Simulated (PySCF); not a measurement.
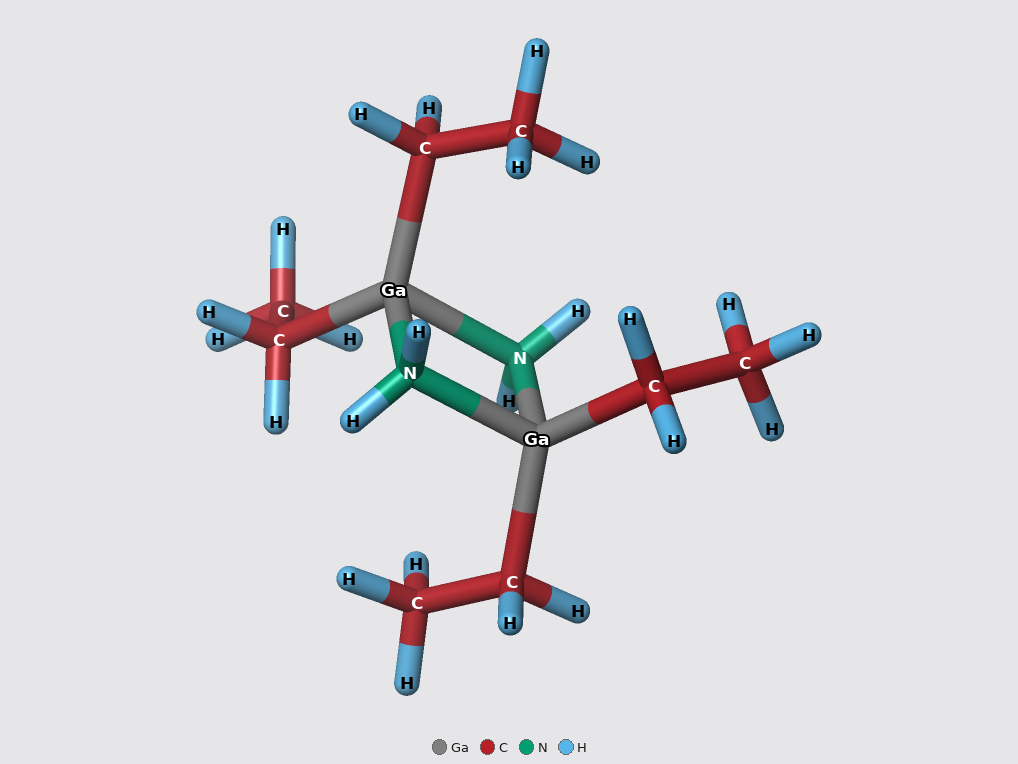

The geometry was computed by an optimisation with PBE0-D3(BJ)/def2-SVP. No frequency run is at hand to confirm it as a minimum. Properties computed with ωB97X-D/def2-SVPD, gas phase (PySCF 2.14.0). Excitations: vertical, linear response.

Computed properties:

The species is C8H24Ga2N2.
- dipole moment: 0.35 D
- HOMO energy (Kohn–Sham orbital): −8.58 eV
- LUMO energy (Kohn–Sham orbital): 1.25 eV
- HOMO–LUMO gap: 9.83 eV
- mean static polarisability: 166.0 bohr³
- lowest vertical singlet excitation: 6.34 eV
- its oscillator strength: 0.004
- brightest of the 15 lowest singlets: 6.51 eV
- its oscillator strength: 0.08

Timing: the TDDFT wB97X-D/def2-SVPD run behind this (36 atoms in its input) needed 4.3 min of wall time on 2 threads of Intel Xeon 6975P-C, with a peak memory of 4.5 GiB. The host was shared with other jobs.
